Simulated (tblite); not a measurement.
C3H11BrO3Si2: geometry relaxation (part 1 of 2)

- system: C3H11BrO3Si2, SMILES CCO[Si@@](Br)(OC)O[SiH3]
- method: GFN2-xTB geometry optimisation, gas phase (tblite 0.8.0)

The run did not end well.

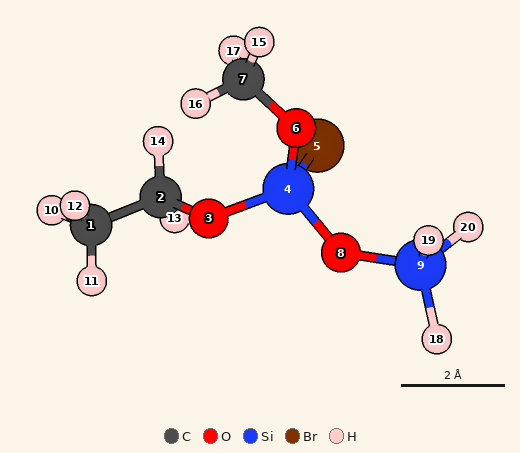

Fig. 1: The starting structure (ball-and-stick view, seen at a tilt; atoms are numbered from 1 in the order of the input). Bond lengths as drawn: Br–Si 2.20 Å, C–C 1.52 Å, C–H 1.08 to 1.11 Å, C–O 1.42 to 1.44 Å, H–Si 1.48 to 1.49 Å and O–Si 1.65 to 1.66 Å.

**Input**
```
{"job": {"xc": "GFN2-xTB", "basis": "xTB", "kind": "relax"}, "charge": 0, "multiplicity": 1}
C     -3.124700    -0.568600     0.510200
C     -2.011600    -0.019300    -0.361100
O     -0.774500    -0.559700     0.138100
Si     0.679300    -0.023500    -0.453600
Br     0.461300     0.997600    -2.389400
O      1.361400     1.037400     0.620900
C      0.547900     1.995800     1.270800
O      1.677400    -1.322900    -0.657200
Si     3.280500    -1.651300    -0.859800
H     -4.105500    -0.188200     0.175300
H     -3.153900    -1.662000     0.478200
H     -2.993000    -0.281600     1.559600
H     -2.175900    -0.335400    -1.379100
H     -2.006800     1.070700    -0.297300
H      1.186800     2.632100     1.898600
H     -0.184900     1.509100     1.945400
H      0.036900     2.646200     0.559100
H      3.453900    -3.094700    -1.163200
H      4.020200    -1.320300     0.385200
H      3.820000    -0.850500    -1.983700
```

The first line tells a small driver script what to run in tblite; the rest is the geometry in Å.

Launched with:
```bash
OMP_NUM_THREADS=1 python <driver script> task.json out
```

**Log**
```
step      E/eV     max force
  0    -871.26817    1.739
  1    -871.39531    0.940
  2    -871.44940    0.544
  3    -871.47129    0.395
  4    -871.49018    0.339
  5    -871.49965    0.313
  6    -871.51429    0.331
  7    -871.52598    0.338
  8    -871.53463    0.204
  9    -871.53977    0.167
 10    -871.54472    0.227
 11    -871.54971    0.269
 12    -871.55461    0.190
 13    -871.55814    0.110
 14    -871.56020    0.092
 15    -871.56175    0.133
 16    -871.56339    0.114
 17    -871.56489    0.088
 18    -871.56611    0.088
 19    -871.56711    0.085
 20    -871.56812    0.096
 21    -871.56939    0.087
 22    -871.57090    0.110
 23    -871.57243    0.098
 24    -871.57380    0.085
 25    -871.57502    0.075
 26    -871.57617    0.070
 27    -871.57736    0.092
 28    -871.57859    0.101
 29    -871.57977    0.077
 30    -871.58079    0.068
 31    -871.58159    0.055
 32    -871.58229    0.075
 33    -871.58290    0.061
 34    -871.58329    0.041
 35    -871.58354    0.039
 36    -871.58354    0.039
 37    -871.58366    0.031
 38    -871.58409    0.034
 39    -871.58424    0.037
 40    -871.58469    0.040
 41    -871.58501    0.040
 42    -871.58538    0.051
 43    -871.58570    0.043
 44    -871.58601    0.034
 45    -871.58629    0.036
 46    -871.58657    0.050
 47    -871.58688    0.059
 48    -871.58726    0.048
 49    -871.58763    0.042
 50    -871.58793    0.044
 51    -871.58818    0.038
 52    -871.58849    0.048
 53    -871.58891    0.049
 54    -871.58941    0.063
 55    -871.58990    0.057
 56    -871.59031    0.039
 57    -871.59070    0.046
 58    -871.59114    0.059
 59    -871.59167    0.067
 60    -871.59222    0.062
 61    -871.59269    0.049
 62    -871.59308    0.046
 63    -871.59340    0.040
 64    -871.59372    0.044
 65    -871.59405    0.037
 66    -871.59434    0.041
 67    -871.59456    0.040
 68    -871.59476    0.043
 69    -871.59502    0.040
 70    -871.59539    0.058
 71    -871.59580    0.064
 72    -871.59611    0.046
 73    -871.59631    0.037
 74    -871.59650    0.040
 75    -871.59672    0.036
 76    -871.59714    0.042
 77    -871.59728    0.039
 78    -871.59752    0.031
 79    -871.59777    0.037
 80    -871.59817    0.048
 81    -871.59859    0.045
 82    -871.59899    0.050
 83    -871.59930    0.059
 84    -871.59955    0.080
 85    -871.59992    0.060
 86    -871.60037    0.036
 87    -871.60072    0.035
 88    -871.60108    0.036
 89    -871.60127    0.029
 90    -871.60141    0.032
 91    -871.60150    0.029
 92    -871.60163    0.024
 93    -871.60176    0.027
 94    -871.60188    0.027
 95    -871.60200    0.028
 96    -871.60218    0.033
 97    -871.60240    0.033
 98    -871.60261    0.038
 99    -871.60279    0.040
100    -871.60301    0.046
101    -871.60331    0.051
102    -871.60375    0.043
103    -871.60405    0.039
104    -871.60423    0.031
105    -871.60436    0.029
106    -871.60455    0.028
107    -871.60476    0.032
108    -871.60485    0.035
109    -871.60496    0.032
110    -871.60506    0.027
111    -871.60519    0.023
112    -871.60532    0.023
113    -871.60542    0.032
114    -871.60552    0.037
115    -871.60568    0.044
116    -871.60593    0.054
117    -871.60631    0.056
118    -871.60664    0.055
119    -871.60716    0.041
120    -871.60763    0.027
121    -871.60737    0.091
122    -871.60799    0.071
123    -871.60812    0.036
124    -871.60828    0.022
125    -871.60851    0.024
126    -871.60880    0.033
127    -871.60902    0.029
128    -871.60916    0.029
129    -871.60930    0.025
130    -871.60944    0.026
131    -871.60955    0.023
132    -871.60963    0.022
133    -871.60972    0.025
134    -871.60981    0.030
135    -871.60995    0.035
136    -871.61019    0.036
137    -871.61039    0.037
138    -871.61069    0.040
139    -871.61106    0.047
140    -871.61146    0.043
141    -871.61184    0.039
142    -871.61221    0.064
143    -871.61234    0.063
144    -871.61285    0.045
145    -871.61320    0.036
146    -871.61392    0.050
147    -871.61444    0.056
148    -871.61509    0.065
149    -871.61555    0.065
150    -871.61619    0.051
151    -871.61662    0.054
152    -871.61703    0.042
153    -871.61727    0.029
154    -871.61745    0.034
155    -871.61763    0.036
156    -871.61783    0.035
157    -871.61803    0.031
158    -871.61814    0.032
159    -871.61834    0.038
160    -871.61858    0.057
161    -871.61893    0.071
162    -871.61932    0.069
163    -871.61974    0.054
164    -871.62018    0.059
165    -871.62063    0.068
166    -871.62114    0.074
167    -871.62174    0.055
168    -871.62241    0.060
169    -871.62336    0.090
170    -871.62455    0.111
171    -871.62555    0.095
172    -871.62631    0.089
173    -871.62701    0.063
174    -871.62775    0.048
175    -871.62846    0.065
176    -871.62924    0.067
177    -871.62991    0.057
178    -871.63049    0.051
179    -871.63086    0.061
180    -871.63130    0.045
181    -871.63158    0.045
182    -871.63179    0.037
183    -871.63198    0.026
184    -871.63213    0.021
185    -871.63226    0.021
186    -871.63238    0.026
187    -871.63249    0.018
188    -871.63259    0.016
189    -871.63264    0.015
190    -871.63268    0.013
191    -871.63272    0.012
192    -871.63276    0.011
193    -871.63280    0.012
194    -871.63284    0.011
195    -871.63287    0.015
196    -871.63292    0.015
197    -871.63296    0.016
198    -871.63301    0.019
199    -871.63308    0.023
200    -871.63320    0.032
201    -871.63338    0.035
202    -871.63361    0.040
203    -871.63381    0.035
204    -871.63396    0.026
205    -871.63409    0.028
206    -871.63426    0.029
207    -871.63446    0.031
208    -871.63465    0.042
209    -871.63481    0.034
210    -871.63493    0.025
211    -871.63502    0.020
212    -871.63509    0.019
213    -871.63513    0.019
214    -871.63517    0.015
215    -871.63520    0.013
216    -871.63523    0.012
217    -871.63526    0.011
218    -871.63527    0.011
219    -871.63529    0.009
220    -871.63530    0.011
221    -871.63532    0.011
222    -871.63533    0.006
223    -871.63534    0.005
224    -871.63534    0.008
225    -871.63536    0.010
226    -871.63537    0.011
227    -871.63540    0.013
228    -871.63544    0.015
229    -871.63550    0.016
230    -871.63559    0.024
231    -871.63571    0.032
232    -871.63587    0.029
233    -871.63602    0.028
234    -871.63615    0.024
235    -871.63627    0.026
236    -871.63639    0.026
237    -871.63650    0.022
238    -871.63658    0.017
239    -871.63661    0.023
240    -871.63666    0.020
241    -871.63670    0.012
242    -871.63674    0.008
243    -871.63675    0.007
244    -871.63676    0.008
245    -871.63677    0.007
246    -871.63678    0.006
247    -871.63678    0.005
248    -871.63679    0.005
249    -871.63679    0.006
250    -871.63680    0.007
251    -871.63681    0.006
252    -871.63682    0.007
253    -871.63683    0.009
254    -871.63684    0.010
255    -871.63687    0.011
256    -871.63689    0.011
257    -871.63692    0.013
258    -871.63694    0.012
259    -871.63698    0.013
260    -871.63702    0.015
261    -871.63708    0.022
262    -871.63715    0.026
263    -871.63721    0.024
264    -871.63728    0.016
265    -871.63732    0.016
266    -871.63736    0.019
267    -871.63740    0.027
268    -871.63745    0.020
269    -871.63752    0.023
270    -871.63761    0.016
271    -871.63767    0.017
272    -871.63777    0.021
273    -871.63791    0.024
274    -871.63803    0.030
275    -871.63811    0.031
276    -871.63826    0.020
277    -871.63834    0.019
278    -871.63840    0.025
279    -871.63847    0.017
280    -871.63855    0.018
281    -871.63859    0.012
282    -871.63862    0.020
283    -871.63867    0.018
284    -871.63875    0.017
285    -871.63882    0.019
286    -871.63889    0.017
287    -871.63894    0.018
288    -871.63897    0.039
289    -871.63903    0.017
290    -871.63908    0.012
291    -871.63915    0.020
292    -871.63920    0.019
293    -871.63924    0.022
294    -871.63930    0.022
295    -871.63934    0.038
296    -871.63945    0.016
297    -871.63952    0.017
298    -871.63963    0.041
299    -871.63972    0.026
300    -871.63990    0.032
301    -871.64017    0.040
302    -871.64038    0.033
303    -871.63811    0.253
304    -871.64077    0.036
305    -871.64097    0.024
306    -871.63670    0.296
307    -871.64131    0.015
308    -871.64154    0.018
309    -871.63759    0.309
310    -871.64184    0.018
311    -871.64208    0.020
312    -871.63748    0.311
313    -871.64237    0.026
314    -871.64260    0.026
315    -871.63774    0.324
316    -871.64291    0.033
317    -871.64316    0.029
318    -871.63857    0.339
319    -871.64354    0.028
320    -871.64383    0.034
321    -871.63951    0.335
322    -871.64431    0.038
323    -871.64465    0.042
324    -871.64067    0.340
325    -871.64526    0.040
326    -871.64567    0.046
327    -871.64179    0.322
328    -871.64641    0.046
329    -871.64688    0.045
330    -871.64347    0.337
331    -871.64778    0.042
332    -871.64832    0.046
333    -871.64385    0.288
334    -871.64926    0.051
335    -871.64982    0.043
336    -871.64679    0.247
337    -871.65084    0.034
338    -871.65141    0.042
339    -871.64815    0.240
340    -871.65232    0.033
341    -871.65280    0.043
342    -871.65231    0.149
343    -871.65368    0.046
344    -871.65397    0.046
345    -871.65436    0.076
346    -871.65458    0.038
347    -871.65479    0.022
348    -871.65501    0.025
349    -871.65524    0.028
350    -871.65552    0.029
351    -871.65609    0.045
352    -871.65647    0.049
353    -871.65677    0.056
354    -871.65694    0.060
355    -871.65742    0.048
356    -871.65773    0.039
357    -871.65800    0.034
358    -871.65831    0.034
359    -871.65857    0.024
360    -871.65878    0.027
361    -871.65893    0.026
362    -871.65906    0.024
363    -871.65921    0.027
364    -871.65932    0.031
365    -871.65943    0.021
366    -871.65951    0.020
367    -871.65963    0.018
368    -871.65974    0.025
369    -871.65990    0.034
370    -871.66005    0.037
371    -871.66024    0.034
372    -871.66043    0.028
373    -871.66063    0.022
374    -871.66079    0.024
375    -871.66091    0.022
376    -871.66100    0.021
377    -871.66110    0.025
378    -871.66121    0.024
379    -871.66130    0.020
380    -871.66137    0.019
381    -871.66146    0.022
382    -871.66155    0.023
383    -871.66165    0.020
384    -871.66174    0.019
385    -871.66182    0.019
386    -871.66190    0.019
387    -871.66198    0.023
388    -871.66203    0.023
389    -871.66208    0.017
390    -871.66213    0.014
391    -871.66218    0.014
392    -871.66221    0.015
393    -871.66225    0.015
394    -871.66228    0.013
395    -871.66232    0.013
396    -871.66237    0.014
397    -871.66241    0.015
398    -871.66245    0.015
399    -871.66250    0.016
400    -871.66255    0.014
401    -871.66261    0.014
402    -871.66265    0.013
403    -871.66269    0.017
404    -871.66274    0.018
405    -871.66280    0.017
406    -871.66285    0.013
407    -871.66289    0.013
408    -871.66293    0.015
409    -871.66299    0.015
410    -871.66304    0.015
411    -871.66308    0.015
412    -871.66310    0.012
413    -871.66312    0.010
414    -871.66315    0.011
415    -871.66318    0.014
416    -871.66322    0.014
417    -871.66325    0.012
418    -871.66328    0.015
419    -871.66331    0.016
420    -871.66334    0.016
421    -871.66337    0.017
422    -871.66341    0.015
423    -871.66345    0.016
424    -871.66348    0.018
425    -871.66352    0.014
426    -871.66356    0.011
427    -871.66359    0.011
428    -871.66362    0.011
429    -871.66364    0.010
430    -871.66366    0.009
431    -871.66368    0.008
432    -871.66370    0.008
433    -871.66371    0.009
434    -871.66372    0.009
435    -871.66375    0.008
436    -871.66377    0.012
437    -871.66380    0.012
438    -871.66382    0.010
439    -871.66383    0.009
440    -871.66386    0.009
441    -871.66389    0.013
442    -871.66392    0.014
443    -871.66394    0.010
444    -871.66397    0.008
445    -871.66400    0.010
446    -871.66403    0.011
447    -871.66405    0.013
448    -871.66408    0.011
449    -871.66411    0.012
450    -871.66415    0.014
451    -871.66419    0.016
452    -871.66421    0.012
453    -871.66423    0.010
454    -871.66425    0.012
455    -871.66428    0.011
456    -871.66430    0.014
457    -871.66432    0.010
458    -871.66433    0.010
459    -871.66435    0.012
460    -871.66437    0.011
461    -871.66441    0.010
462    -871.66445    0.014
463    -871.66450    0.017
464    -871.66460    0.021
465    -871.66475    0.036
466    -871.66485    0.055
467    -871.65803    0.373
468    -871.66517    0.042
469    -871.66531    0.032
470    -871.66556    0.033
471    -871.66427    0.280
472    -871.66618    0.026
473    -871.66665    0.028
474    -871.65996    0.329
475    -871.66599    0.065
476    -871.66456    0.128
477    -871.66780    0.097
478    -871.66804    0.170
479    -871.66953    0.073
480    -871.67160    0.081
481    -871.66943    0.343
482    -871.67454    0.102
483    -871.67610    0.073
484    -871.66961    0.374
485    -871.67790    0.065
486    -871.67906    0.068
487    -871.67747    0.331
488    -871.68234    0.057
489    -871.68375    0.054
490    -871.68518    0.212
491    -871.68731    0.055
492    -871.68824    0.057
493    -871.69042    0.077
494    -871.69136    0.058
495    -871.69233    0.066
496    -871.69284    0.048
497    -871.69325    0.051
498    -871.69363    0.041
499    -871.69387    0.033
500    -871.69418    0.036
501    -871.69441    0.044
502    -871.69462    0.040
503    -871.69486    0.036
504    -871.69514    0.035
505    -871.69544    0.042
506    -871.69572    0.052
507    -871.69602    0.045
508    -871.69635    0.046
509    -871.69669    0.045
510    -871.69703    0.047
511    -871.69741    0.042
512    -871.69785    0.046
513    -871.69837    0.058
514    -871.69898    0.080
515    -871.69958    0.123
516    -871.70018    0.106
517    -871.70140    0.078
518    -871.70297    0.094
519    -871.70378    0.118
520    -871.70482    0.088
521    -871.70586    0.111
522    -871.70735    0.074
523    -871.70891    0.092
524    -871.71019    0.123
525    -871.71080    0.109
526    -871.71214    0.113
527    -871.71308    0.081
528    -871.71418    0.066
529    -871.71496    0.052
530    -871.71586    0.074
531    -871.71696    0.068
532    -871.71752    0.135
533    -871.71896    0.083
534    -871.71971    0.054
535    -871.72071    0.093
536    -871.72124    0.073
```

**Trajectory as extended XYZ (Å, eV, eV/Å), 12 frames, from step=0 to step=536**
```
20
Properties=species:S:1:pos:R:3:forces:R:3 step=0 energy=-871.26817
C    -3.1247   -0.5686    0.5102   -0.6960  -0.0860   0.3330
C    -2.0116   -0.0193   -0.3611    0.1070  -0.5400   1.0470
O    -0.7745   -0.5597    0.1381    0.7320   0.9420  -1.2650
Si    0.6793   -0.0235   -0.4536    0.4760  -1.0760   1.0370
Br    0.4613    0.9976   -2.3894   -0.0070  -0.1790   0.2620
O     1.3614    1.0374    0.6209   -0.8150  -0.4030  -0.6030
C     0.5479    1.9958    1.2708    0.1750   0.0130   0.6270
O     1.6774   -1.3229   -0.6572   -0.3970   1.1130   0.0810
Si    3.2805   -1.6513   -0.8598    0.4110  -0.0220   0.1040
H    -4.1055   -0.1882    0.1753    0.4960  -0.1270   0.0710
H    -3.1539   -1.6620    0.4782    0.0980   0.2340  -0.1060
H    -2.9930   -0.2816    1.5596    0.0640   0.0170  -0.2760
H    -2.1759   -0.3354   -1.3791    0.1160  -0.0230  -0.4770
H    -2.0068    1.0707   -0.2973    0.1190   0.0490  -0.0990
H     1.1868    2.6321    1.8986    0.0490  -0.2460  -0.2160
H    -0.1849    1.5091    1.9454    0.2430   0.1290  -0.4890
H     0.0369    2.6462    0.5591   -0.0760  -0.1230  -0.0650
H     3.4539   -3.0947   -1.1632   -0.4410   0.4440   0.1050
H     4.0202   -1.3203    0.3852   -0.3700  -0.0110  -0.3170
H     3.8200   -0.8505   -1.9837   -0.2840  -0.1040   0.2470
```

The GFN2-xTB geometry optimisation behind this (20 atoms in its input) lasted 4.8 s of wall time on one thread of Arm Neoverse V2. The host was shared with other jobs.
